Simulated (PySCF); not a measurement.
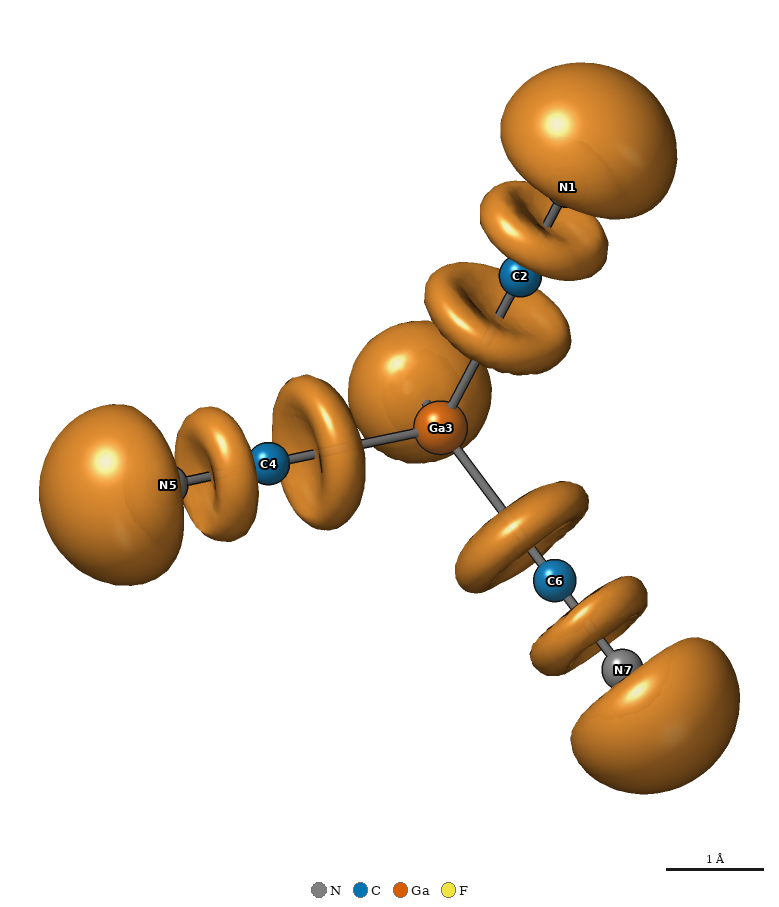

Figure. C3FGaN3 (charge −1). Isosurface of the ELF at 0.8 (orange), seen at a tilt. Core shells and regions of very low density are left out.

Geometry: PBE0-D3(BJ)/ma-def2-SVP.

Theory: DFT single point, gas phase, functional wB97X in PySCF.

Input

```
{"job": {"kind": "sp", "xc": "wB97X", "basis": "ma-def2-SVP", "d3": "d3bj", "grid": 2}, "charge": -1, "multiplicity": 1}
N     -2.040159    -2.145062     0.492331
C     -1.339949    -1.316269     0.076732
Ga    -0.137186     0.093206    -0.619640
C      1.741174    -0.527718    -0.572231
N      2.846176    -0.885691    -0.545629
C     -0.341789     1.743201     0.453947
N     -0.469942     2.709602     1.086002
F     -0.583688     0.455345    -2.322708
```

Launched as:

```sh
OMP_NUM_THREADS=1 python redox_run.py task.json out
```

Where are the electrons localised?

At this value the surface marks out three regions between bonded C–N atoms (shared pairs), three lobes of the valence shell of C pointing towards Ga (polar bonds), three lobes on N, pointing away from the bonds (lone pairs) and one region wrapped around F (its valence shell).

Values along some short contacts:
C–N (1.16 Å): the ELF peaks at about 0.85 between the atoms; a multiple bond. Ga–F (1.80 Å): the ELF peaks at about 0.85 in the valence shell of F, 0.6 Å from its nucleus, and is about 0.15 at the midpoint.

Run time: the PySCF run behind this (8 atoms in its input) needed 12 s of wall time on one thread of Arm Neoverse V2, with a peak memory of 0.77 GiB. The host was shared, so the time is rough.
